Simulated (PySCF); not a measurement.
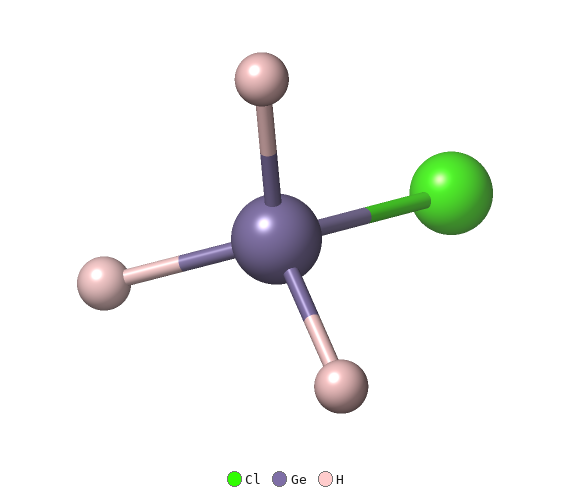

The picture shows a molecular structure as a ball-and-stick model.

The geometry was computed by an optimisation with GFN2-xTB. No frequency run is at hand to confirm it as a minimum.

Description:

It has 5 atoms: 1 chlorine, 1 germanium and 3 hydrogen (ClGeH₃). SMILES: `[Cl][GeH3]`. This geometry has C3v symmetry. Coordination: 1 Ge tetrahedral.

More results for the same structure follow; atom numbers are the same in all pictures, views and colours differ.

**Shape**

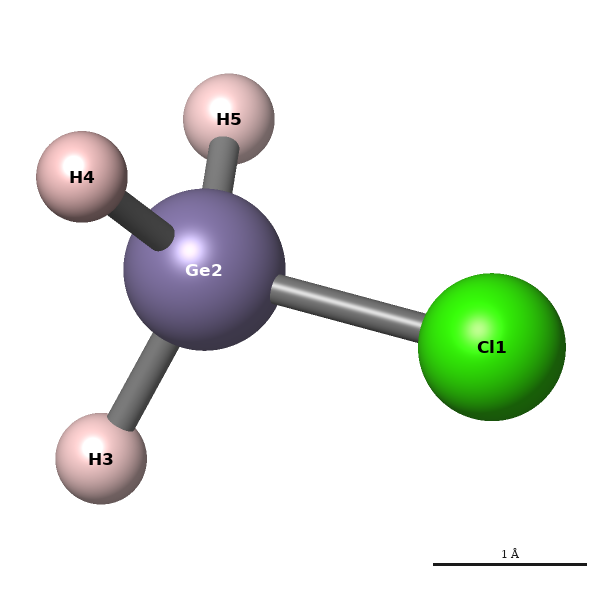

No frequency run is at hand to confirm it as a minimum.

Which atoms are bonded, and how long are the bonds?

```
   bond  length (Å)
Cl1–Ge2       2.085
 Ge2–H3       1.500
 Ge2–H4       1.500
 Ge2–H5       1.500
```

**NMR shielding**

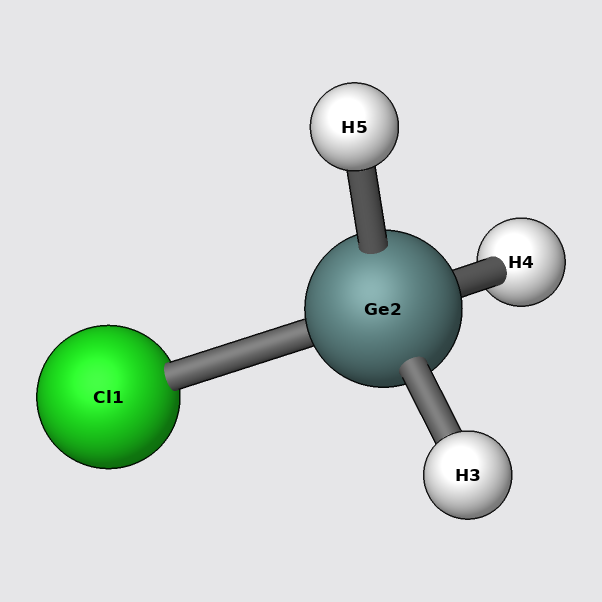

No frequency run is at hand to confirm it as a minimum. Level of theory: GIAO PBE0/pcSseg-1 NMR shielding, non-relativistic, gas phase (PySCF 2.14.0). Principal shieldings σ11 ≤ σ22 ≤ σ33, span Ω = σ33 − σ11, skew κ = 3(σiso − σ22)/Ω.

Give the shielding tensors of the Cl atoms.

```json
{"atom": "Cl1", "σ11": "1034.6", "σ22": "1122.4", "σ33": "1122.4", "σiso": "1093.1", "Ω": "87.8", "κ": "−1.00"}
```

Shieldings and span in ppm.

**Electronic properties**

No frequency run is at hand to confirm it as a minimum. Level of theory: PBE0/pcSseg-1, gas phase (PySCF 2.14.0).

**Estimate the HOMO energy (Kohn–Sham orbital).**

−8.92 eV.

**Estimate the dipole moment.**

1.76 D.

**Give the HOMO–LUMO gap at this level.**

8.98 eV.

**Charges**

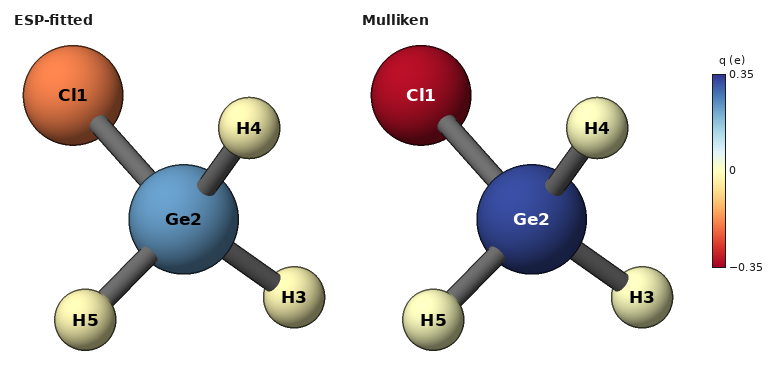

Atomic charges of one calculation by 2 schemes, on one colour scale. No frequency run is at hand to confirm it as a minimum. Level of theory: PBE0/pcSseg-1 (PySCF 2.14.0).

**Which scheme gives the most polar picture (largest mean size of the charges)?**

The Mulliken charges are the largest in size here.

List the charges (e), one line for each set of equivalent atoms.

```csv
atom,ESP-fitted,Mulliken
Cl1,−0.19,−0.33
Ge2,0.23,0.32
"H3, H4, H5",−0.01,0.00
```

Mulliken values depend strongly on the basis set and can even reverse the polarity of a bond. The geometry is semi-empirical. Around Ge such bond lengths and angles can be off by a tenth of an ångström or more and by several degrees, and values that hang on the shape move with them.

The PBE0/pcSseg-1 NMR shielding run behind this (5 atoms in its input) took 8.9 s of wall time on one thread (processor not recorded).
